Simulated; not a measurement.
## BaH2 (model cell, started as rutile): following an unstable mode

Which phase does BaH2 (model cell, started as rutile) fall into along its unstable mode, and how much energy does it gain?

Method: DFT PBEsol, scalar-relativistic, plane waves, PAW.

The structure was built from a prototype and need not be the compound's stable phase.

## 1. Starting point

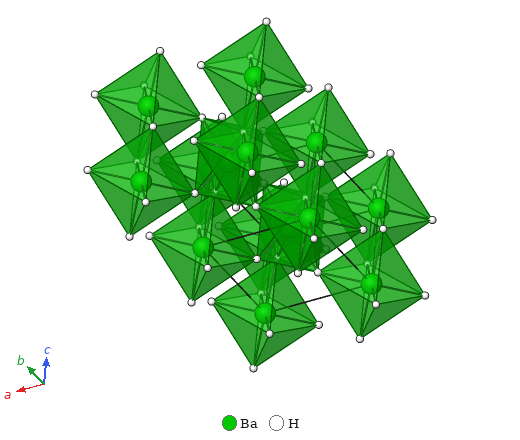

The cell as given, from a free direction (barium green, hydrogen white). 1×2×1 cells are drawn. Some periodic images of atoms are drawn too.

## 2. Response at finite wavevector

The cell comes from relaxations at this level that are not shown. The mesh has a single point along some directions, so zone-edge points there are not solved. Linear response on a 1×1×2 q mesh gives force constants as far as a supercell of that size would.

input.yaml reads:

```yaml
crystal:
  lattice:
    - [5.7680838201, 0.0, 0.0]
    - [0.0, 5.7680838201, 0.0]
    - [0.0, 0.0, 4.3488321063]
  atoms:
    - { symbol: Ba, position: [0.0, 0.0, 0.0] }
    - { symbol: Ba, position: [0.5, 0.5, 0.5] }
    - { symbol: H, position: [0.318651767, 0.318651767, 0.0] }
    - { symbol: H, position: [0.681348233, 0.681348233, 0.0] }
    - { symbol: H, position: [0.818651767, 0.181348233, 0.5] }
    - { symbol: H, position: [0.181348233, 0.818651767, 0.5] }
kpoints:
  mp_grid: { grid: [4, 4, 6] }
hamiltonian:
  xc: pbesol
scf:
  occupations: { method: fixed }
output:
  eigenvalues: true
phonons:
  method: dfpt
  dielectric: true
  rigid_motions: translations
  raman: true
  qmesh: [1, 1, 2]
  temperatures: { t_max: 1000, t_step: 50 }
  qpath:
    path:
      - [[0.0, 0.0, 0.0], [0.0, 0.5, 0.0], [0.5, 0.5, 0.0], [0.0, 0.0, 0.0], [0.0, 0.0, 0.5], [0.0, 0.5, 0.5], [0.5, 0.5, 0.5], [0.0, 0.0, 0.5]]
      - [[0.0, 0.5, 0.0], [0.0, 0.5, 0.5]]
      - [[0.5, 0.5, 0.0], [0.5, 0.5, 0.5]]
    npoints: 10
```

Launch:

```sh
$ dft run input.yaml --threads 8 --pin off --max-ram 14336MiB --backend cpu --events-out ev --progress --plain --runs-dir out
```

Numbers of over 12 decimals in the logs are rounded to 6 here.

The program printed:

```text
Warning: phonons: the dynamical matrix that this run interpolates holds no multipole term above the dipole-dipole one, and a site of this crystal is no centre of inversion, so its interpolated transverse optical and acoustic branches and sound speeds can stay off near Gamma, and the density of states and the thermodynamics with them. What a run solves at a wave vector of phonons.qpoints, Gamma apart, where the deck admits one, is free of this, and under fd what a larger phonons.supercell samples
Engine: dft, aarch64-unknown-linux-gnu
Pseudopotentials: kind: paw
Pseudopotential: Ba, paw, valence charge 10, recommended cutoff 420 eV (normal), Ba.paw
Pseudopotential: H, paw, valence charge 1, recommended cutoff 420 eV (normal), H.paw
Functional definition: PBEsol
  exchange = pbesol_x
  correlation = pbesol_c
Crystal: 6 atoms, lattice volume = 144.689 Å³
Basis set: ecut = 420 eV, 2835 PW (Γ), exchange–correlation on 80×80×60 points (8 copies of the dense FFT grid, shifted against one another)
Bands: 18, of which v1, the nominal top of the filled ones, is band 12 counted from 1 (11 counted from 0)
Symmetry: 16 space group operations
k-points: 52 of 96 (irreducible under 1 space group operation, time reversal used)
Non-local potential: Ba, projectors of the file, l = 0: 3, l = 1: 2, l = 2: 2, l = 3: 2
Non-local potential: H, projectors of the file, l = 0: 2, l = 1: 1
PAW form: soft (Blöchl's): semilocal exchange-correlation on the pseudo side does not see the compensation charge
PAW frozen core: Ba, regenerated for the run's functional, and the local potential with it (the file was generated under x = pbe(κ = 0.804, μ = 0.219515), c = pbe(β = 0.066725))
PAW one-centre angular grid: Ba, 194 points (default); XC on 64 Gauss nodes
PAW one-centre angular grid: H, 110 points (default); XC on 64 Gauss nodes
Initial density: superposition of atomic densities (neutral atoms: chi_scale 0, normalization atom), corrected by the library's trained network
Initial wavefunctions: pseudopotential atomic-orbital guess
Functional: x = pbesol(κ = 0.804, μ = 0.123457), c = pbesol(β = 0.046)
SCF iter   1: F=—  HF=-11789.781606 eV  |F-HF|=—  |Δ(HF+E_count)|=         —  Δρ=3.68e-3  dr2=1.77e-2  ethr=1.77e-3  ⟨swp⟩=5.0  Hψ=4532  notcnv=0  defer=192
preconditioner: auto → Resta (q_TF=auto, 2.022 Å⁻¹)  ε∞=2.5  [insulator: Δε(μ)=1.592 eV  Ē_g=11.442 eV  n_scr=18 (ndim 8)  ℏωp=13.8 eV  f_vac=0.000  ε∞_Penn≈2.5]
SCF iter   2: F=—  HF=-11789.777428 eV  |F-HF|=—  |Δ(HF+E_count)|=   4.18e-3  Δρ=1.47e-3  dr2=3.17e-3  ethr=7.35e-5  ⟨swp⟩=2.8  Hψ=1874  notcnv=0  defer=208
SCF iter   3: F=—  HF=-11789.777201 eV  |F-HF|=—  |Δ(HF+E_count)|=   2.27e-4  Δρ=2.06e-4  dr2=1.16e-4  ethr=1.32e-5  ⟨swp⟩=2.2  Hψ=1173  notcnv=0  defer=208
SCF iter   4: F=—  HF=-11789.777283 eV  |F-HF|=—  |Δ(HF+E_count)|=   8.25e-5  Δρ=5.16e-5  dr2=4.20e-6  ethr=4.82e-7  ⟨swp⟩=2.4  Hψ=1392  notcnv=0  defer=206
SCF iter   5: F=—  HF=-11789.777287 eV  |F-HF|=—  |Δ(HF+E_count)|=   3.63e-6  Δρ=1.42e-5  dr2=3.57e-7  ethr=1.75e-8  ⟨swp⟩=3.0  Hψ=1494  notcnv=0  defer=125
SCF iter   6: F=—  HF=-11789.777288 eV  |F-HF|=—  |Δ(HF+E_count)|=   9.53e-7  Δρ=2.40e-6  dr2=1.22e-8  ethr=1.49e-9  ⟨swp⟩=2.9  Hψ=1348  notcnv=0  defer=116
SCF iter   7: F=—  HF=-11789.777288 eV  |F-HF|=—  |Δ(HF+E_count)|=   3.03e-8  Δρ=5.55e-7  dr2=3.81e-10  ethr=5.08e-11  ⟨swp⟩=2.7  Hψ=1309  notcnv=0  defer=116
SCF iter   8: F=-11789.777288 eV  HF=-11789.777288 eV  |F-HF|=5.46e-12  |Δ(HF+E_count)|=  7.11e-10  Δρ=7.99e-8  dr2=7.04e-12  ethr=1.00e-12  ⟨swp⟩=13.1  Hψ=7464  notcnv=0
SCF 1 converged in 8 iterations: F = -11789.777288 eV  dr2 = 7.04e-12
  greatest PAW one-centre occupation: 0.956 electrons in one spin orbital (limit 2), on the Ba atom at site 1 (counted from 0), in its partial waves of l = 0
DFPT response loops at Γ: preconditioner auto → Resta (q_TF=auto, 2.022 Å⁻¹)  ε∞=6.0 (no band partly filled); β = 1.00, the filter's whole step (`scf.mixing.beta` (0.50) is not read by the response loops at its default; to damp them type it under 1.00, their step now; it binds the ground state too); Broyden in place of MSR1
── the response to a field inside a basis, on 6×6×8 k-points: an SCF that follows is theirs, and a resumed run solves both again ──
Bands: 13, of which v1, the nominal top of the filled ones, is band 12 counted from 1 (11 counted from 0)
k-points: 24 of 288
Initial density: handed on by an earlier stage of this run
Initial wavefunctions: pseudopotential atomic-orbital guess (no wavefunctions were taken with the density)
Eigensolver: Dense (24 Hₖ)
SCF iter   1: F=—  HF=-11789.775867 eV  |F-HF|=—  |Δ(HF+E_count)|=         —  Δρ=1.47e-4  dr2=7.45e-6  ethr=1.00e-1
preconditioner: auto → Resta (q_TF=auto, 2.022 Å⁻¹)  ε∞=2.9  [insulator: Δε(μ)=1.894 eV  Ē_g=10.034 eV  n_scr=18 (ndim 8)  ℏωp=13.8 eV  f_vac=0.000  ε∞_Penn≈2.9]
SCF iter   2: F=—  HF=-11789.775872 eV  |F-HF|=—  |Δ(HF+E_count)|=   4.81e-6  Δρ=7.43e-5  dr2=1.86e-6  ethr=3.10e-8
SCF iter   3: F=—  HF=-11789.775875 eV  |F-HF|=—  |Δ(HF+E_count)|=   2.25e-6  Δρ=6.51e-6  dr2=4.37e-8  ethr=7.77e-9
SCF iter   4: F=—  HF=-11789.775875 eV  |F-HF|=—  |Δ(HF+E_count)|=   3.79e-8  Δρ=7.32e-7  dr2=1.15e-9  ethr=1.82e-10
SCF iter   5: F=-11789.775875 eV  HF=-11789.775875 eV  |F-HF|=9.09e-11  |Δ(HF+E_count)|=   2.18e-9  Δρ=1.39e-7  dr2=5.62e-11  ethr=4.77e-12
SCF 1 converged in 5 iterations: F = -11789.775875 eV  dr2 = 5.62e-11
DFPT response loops at Γ: preconditioner auto → Resta (q_TF=auto, 2.022 Å⁻¹)  ε∞=5.6 (no band partly filled); β = 1.00, the filter's whole step (`scf.mixing.beta` (0.50) is not read by the response loops at its default; to damp them type it under 1.00, their step now; it binds the ground state too); Broyden in place of MSR1
DFPT response loops at Γ: mixed as the last ones told, above
WARN: field response: ε∞ stands inside a basis, on 6×6×8 points; the force constants stand on the 4×4×6 k-mesh, whose period is 13.55 times the interband length at k = (0.0000, 0.0000, 0.0000), direct gap 1.655 eV, under 14: take them and everything formed from them as unconverged, and compare with a denser kpoints.mp_grid
NSCF: frozen V_eff on 24 k-points
NSCF: frozen V_eff on 80 k-points
DFPT response loops at q = (0, 0, -0.5) (fractional): preconditioner auto → Resta (q_TF=auto, 2.022 Å⁻¹)  ε∞=6.0 (no band partly filled); β = 1.00, the filter's whole step (`scf.mixing.beta` (0.50) is not read by the response loops at its default; to damp them type it under 1.00, their step now; it binds the ground state too); Broyden in place of MSR1
SCF converged after 8 iterations
Free energy (F): -11789.777288 eV
[...]
Γ frequencies (cm⁻¹): -187.34 -187.34 -140.86 0.00 0.00 0.00 60.85 115.21 115.21 518.37 617.61 673.55 762.53 762.53 781.97 781.97 924.62 1028.88
  ε∞ (high-frequency dielectric tensor):
        3.416648     0.000000     0.000000
        0.000000     3.416648     0.000000
        0.000000     0.000000     3.702893
  softest optical mode at Γ: -187.34 cm⁻¹; the repairs (sum rule, projections) moved no ω² at Γ by more than (1.60 cm⁻¹)²
  Born effective charges Z* (e; rows j = field, columns β = displacement):
    site 0:
         2.12463    0.02960    0.00000
         0.02960    2.12463    0.00000
         0.00000    0.00000    2.40475
    site 1:
         2.12463   -0.02960    0.00000
        -0.02960    2.12463    0.00000
         0.00000    0.00000    2.40475
    site 2:
        -1.06231   -0.18336    0.00000
        -0.18336   -1.06231    0.00000
         0.00000    0.00000   -1.20238
    site 3:
        -1.06231   -0.18336    0.00000
        -0.18336   -1.06231    0.00000
         0.00000    0.00000   -1.20238
    site 4:
        -1.06231    0.18336    0.00000
         0.18336   -1.06231    0.00000
         0.00000    0.00000   -1.20238
    site 5:
        -1.06231    0.18336    0.00000
         0.18336   -1.06231    0.00000
         0.00000    0.00000   -1.20238
  Z* charge neutrality: 2.279e-4 e pre-enforcement
  solved inside a basis spanned on kpoints, on 6×6×8 k-points: ε∞ is read to err by 1.1e-2, Z* by 1.1e-2 e (field_mesh: kpoints solves on kpoints); Z* is corrected for what the basis lacks
  Raman tensors (in the event stream and the table raman_tensors.tsv): an entry may err by 5.5e-2 Å², one of the second-order susceptibility by 1.4e-19 pm/V (basis, points and sum rule); their sum over the sites missed zero by 6.661e-16 Å² ahead of its enforcement
  optical modes at Γ without the LO–TO term, one row a degenerate level:
      ω (cm⁻¹)  modes    IR ((D/Å)²/amu)  static Raman (Å⁴/amu)  depolarisation
       -187.34      2            75.3249                 0.0000               —
       -140.86      1             0.0000                 6.4786           0.750
         60.85      1             0.0000                 0.0000               —
        115.21      2             9.2918                 0.0000               —
        518.37      1             0.0000                 0.0000               —
        617.61      1           134.2986                 0.0000               —
        673.55      1             0.0000                 0.0000               —
        762.53      2           131.2055                 0.0000               —
        781.97      2             0.0000               237.2996           0.750
        924.62      1             0.0000               167.7458           0.692
       1028.88      1             0.0000                95.2912           0.750
  optical modes at Γ + LO–TO along q̂ = [1.0000, 0.0000, 0.0000]:
      ω (cm⁻¹)  modes    IR ((D/Å)²/amu)  static Raman (Å⁴/amu)  depolarisation
       -187.34      1            37.6624                 0.0000               —
       -140.86      1             0.0000                 6.4786           0.750
         60.85      1             0.0000                 0.0000               —
         73.08      1             0.5534                 0.0000               —
        115.21      1             4.6459                 0.0000               —
        298.26      1            15.2236                 0.0000               —
        518.37      1             0.0000                 0.0000               —
        617.61      1           134.2986                 0.0000               —
        673.55      1             0.0000                 0.0000               —
        762.53      1            65.6028                 0.0000               —
        781.97      2             0.0000               237.2996           0.750
        924.62      1             0.0000               167.7458           0.692
        964.84      1            92.1341                 0.0000               —
       1028.88      1             0.0000                95.2912           0.750
  optical modes at Γ + LO–TO along q̂ = [0.0000, 1.0000, 0.0000]:
      ω (cm⁻¹)  modes    IR ((D/Å)²/amu)  static Raman (Å⁴/amu)  depolarisation
       -187.34      1            37.6624                 0.0000               —
       -140.86      1             0.0000                 6.4786           0.750
         60.85      1             0.0000                 0.0000               —
         73.08      1             0.5534                 0.0000               —
        115.21      1             4.6459                 0.0000               —
        298.26      1            15.2236                 0.0000               —
        518.37      1             0.0000                 0.0000               —
        617.61      1           134.2986                 0.0000               —
        673.55      1             0.0000                 0.0000               —
        762.53      1            65.6028                 0.0000               —
        781.97      2             0.0000               237.2996           0.750
        924.62      1             0.0000               167.7458           0.692
        964.84      1            92.1341                 0.0000               —
       1028.88      1             0.0000                95.2912           0.750
  optical modes at Γ + LO–TO along q̂ = [0.0000, 0.0000, 1.0000]:
      ω (cm⁻¹)  modes    IR ((D/Å)²/amu)  static Raman (Å⁴/amu)  depolarisation
       -187.34      2            75.3249                 0.0000               —
       -140.86      1             0.0000                 6.4786           0.750
         60.85      1             0.0000                 0.0000               —
        115.21      2             9.2918                 0.0000               —
        518.37      1             0.0000                 0.0000               —
        673.55      1             0.0000                 0.0000               —
        762.53      2           131.2055                 0.0000               —
        781.97      2             0.0000               237.2996           0.750
        924.62      1             0.0000               167.7458           0.692
        957.12      1           134.2986                 0.0000               —
       1028.88      1             0.0000                95.2912           0.750
--- Phonons (arbitrary-q DFPT): 2 irreducible q on the 1×1×2 mesh ---
  q = [0.0000, 0.0000, 0.0000] (star 1, of the zone-centre solve; hermiticity 1.63e-7, symmetrization 6.22e-8): -187.34 -187.34 -140.86 -0.00 -0.00 0.00 60.85 115.21 115.21 518.37 617.61 673.55 762.53 762.53 781.97 781.97 924.62 1028.88
  q = [0.0000, 0.0000, -0.5000] (star 1, 4 solved perturbations in 136 linear systems a pass and spin channel, the states on 40 of 96 k-point pairs; hermiticity 4.53e-8, symmetrization 3.13e-14): -101.51 -101.51 61.73 61.73 112.88 112.88 174.93 174.93 275.92 275.92 689.99 689.99 807.14 807.14 856.56 856.56 957.58 957.58
  sum rule: each row above includes the acoustic sum rule's correction from the zone centre's row sums; it moved no ω² by more than (0.91 cm⁻¹)²
  mesh force constants: q→R imaginary residual 0.00e0; ASR residual 6.312e-5 → 0.000e0 eV/Å²; symmetrization residual 1.554e-15 eV/Å²
  interpolated dispersion: 94 rows × 18 modes
  density of states and harmonic sums: on the 11×11×14 q-mesh, interpolated from the force constants of a 1×1×2 supercell (with the dipole–dipole term)
  largest difference from the sums on the solved wave vectors: F 5.11e-1 eV, S 7.14e-4 and C_V 1.97e-4 eV/K
  zero-point energy: 0.481672 eV/cell   skipped modes (ω ≤ 0): 295, of them read as no rigid motion or as one in doubt: 292 (1.683e0 modes/cell left out, lowest -199.77 cm⁻¹)   left out of the sums: 9.36e-2 of the cell's modes: C_V's classical limit lies that fraction below 3 k_B per atom; for a crystal, a wire or a layer, F and S can be off by more, and a phonons.interpolated_qmesh denser along its periods is the remedy for the sampling
[key lines of the parts left out:]
Fermi energy:    3.038740 eV
```

It took 64 s on 8 threads of Arm Neoverse V2, shared host; peak memory 2 GiB; 8 min of CPU time.

This step gave:

```
gap on the k-mesh                                             : 1.655 eV
volume per atom                                               : 24.11 Å³
sum-rule residual before enforcement                          : 6.31e-5 eV/Å²
miss of the charge sum rule                                   : 2.28e-4 e
estimated error of the dielectric tensor                      : 0.01087
estimated error of the Born charges                           : 0.01079 e
point group                                                   : 4/mmm
highest optical mode at the zone centre (no LO-TO term)       : 1029 cm⁻¹
lowest optical zone-centre mode                               : -187.3 cm⁻¹
mean high-frequency dielectric constant                       : 3.512
largest Born charge (third of the trace)                      : 2.218 e
top of the zone-centre spectrum with the field                : 1029 cm⁻¹
lowest mode on the q mesh (acoustic modes at Γ apart)         : -187.3 cm⁻¹
highest frequency at a solved wavevector (no LO-TO term at Γ) : 1029 cm⁻¹
```

Frequencies (cm⁻¹) solved at each irreducible wavevector; negative means imaginary. Frequencies by wavevector, by row:

```csv
q in reciprocal lattice units,star,mode 1,mode 2,mode 3,mode 4,mode 16,mode 17,mode 18
0 0 0,1,-187.3,-187.3,-140.9,0,782,924.6,1029
0 0 -0.5,1,-101.5,-101.5,61.7,61.7,856.6,957.6,957.6
```

Symmetry leaves 2 wavevectors to solve. The lowest mode among them, the acoustic zeros apart, lies at Γ and is imaginary, 187.3i cm⁻¹, so the energy falls along it.

The log warns of the k mesh: “the force constants stand on the 4×4×6 k-mesh, whose period is 13.55 times the interband length at k = (0.0000, 0.0000, 0.0000), direct gap 1.655 eV, under 14: take them and everything formed from them as unconverged”.

## 3. The mode frozen in, largest atomic shift 0 Å

The mode followed lies at Γ with frequency 187.3i cm⁻¹ and is 2-fold degenerate, the softest among the wavevectors solved. At small amplitude the distorted cell has space group no. 38 by a symmetry search on the positions. The undistorted cell that holds it gives the zero of energy on the same k mesh.

input.yaml, the sections that differ from step 2:

```yaml
scf:
  occupations: { method: gaussian, width: 0.02 }
output:
  forces: true
  stress: true
  eigenvalues: true
# crystal, kpoints, hamiltonian: as in step 2
# phonons: removed
```

The program printed:

```text
[...]
Crystal: 6 atoms, lattice volume = 144.689 Å³
Basis set: ecut = 420 eV, 2835 PW (Γ), exchange–correlation on 80×80×60 points (8 copies of the dense FFT grid, shifted against one another)
Bands: 18, of which v1, the nominal top of the filled ones, is band 12 counted from 1 (11 counted from 0)
Symmetry: 16 space group operations
[...]
k-points: 24 of 96
[...]
k-point 0: bands = [... 8 lower, 0.0849, 1.1983, 3.0387, 3.0387, 4.6940, 5.6142, 6.5164, 7.5835, ... 1 higher]
  k-point 1: bands = [... 8 lower, 0.4149, 1.4584, 2.7347, 2.7347, 4.8871, 5.8916, 6.8636, 7.1834, ... 1 higher]
  k-point 2: bands = [... 8 lower, 1.1822, 1.9082, 2.2315, 2.2315, 5.4570, 6.3760, 6.5307, 6.5307, ... 1 higher]
  k-point 23: bands = [... 8 lower, 1.7848, 1.7848, 2.2088, 2.2088, 5.4614, 5.4614, 7.1222, 7.1222, ... 1 higher]
[key lines of the parts left out:]
SCF converged after 6 iterations
Free energy (F): -11789.777288 eV
Fermi energy:    3.866437 eV
P = ⅓ Tr σ = -0.0030 GPa (-0.030 kbar)
```

Elapsed: 0.63 s, on 8 threads; peak memory 0.49 GiB.

This step gave:

```yaml
pressure: -0.003039 GPa
energy_from_the_undistorted_cell: 0 meV/atom
```

At this level the gap is 1.66 eV on the k-mesh of the self-consistent run, which can miss the band edges.

(Part 1 of 3 ends here.)

[Logs are printed without paths, hosts, clocks, repeated set-up lines and the standing remarks that a program may print on its own settings, such as how far it seeks lower states.]

[Hosts, paths, dates, database ids (printed as entryN), source tags and the programs' standing remarks are cut or masked in the printed files.]
